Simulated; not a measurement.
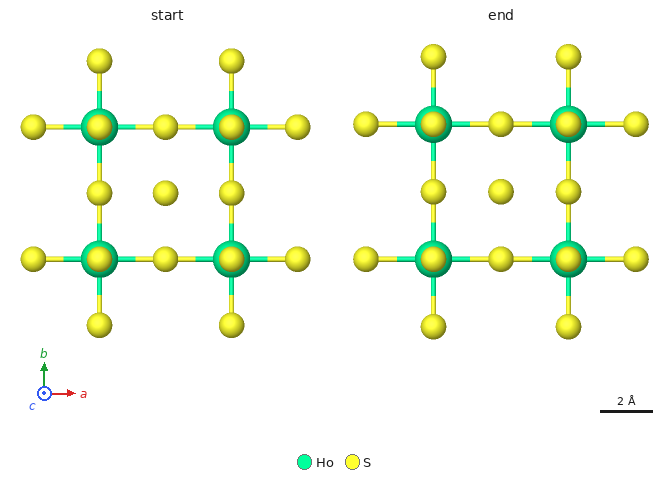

The structure of solid HoS4 (a generated structure, set up in Pm-3m) (coarse preliminary run) before (left) and after (right) a relaxation, at one scale.

The picture is a ball-and-stick view of the cell of the calculation, seen along the c axis.

These are results of DFT PBE, scalar-relativistic, plane waves, PAW; 4f electrons in the core of a trivalent norm-conserving potential, not measurements. Set-up: plane-wave cutoff 690 eV; k-point mesh 4 × 4 × 4; occupations gaussian; smearing width 0.1 eV; no spin polarisation; cell and atoms relaxed; force threshold 0.04 eV/Å; at most 70 steps.

Question: Describe what moved and what it gained.

Answer: After 1 accepted move (2 points after the start) the energy has fallen by 87.4 meV per cell of the calculation. All forces vanish by symmetry, so only the cell relaxes. The pressure goes from 3.29 to 0.08 GPa. At 1 point the geometry stayed and the basis and grid were re-selected for the new cell (energy shift of 0.3 meV per cell of the calculation at most each time). No atom moves by more than 0.005 Å relative to the cell. Cell: a = b = c 5.080 → 5.191 Å (+2.2 %). Volume +6.7 %. Among the contacts that change: Ho–S 2.540 → 2.596 Å. The space group stays Pm-3m (No. 221).

The PBE cell relaxation behind this (5 atoms in its input) needed 46 s on one thread of Intel Xeon at 2.5 GHz (Skylake/Cascade Lake), with a peak memory of 0.43 GiB. The command was `dft run input.yaml --threads 1 --pin off --max-ram 2560MiB --backend cpu --events-out ev --progress --plain --runs-dir out`. The host was shared, so the time is rough. The program was a development build.
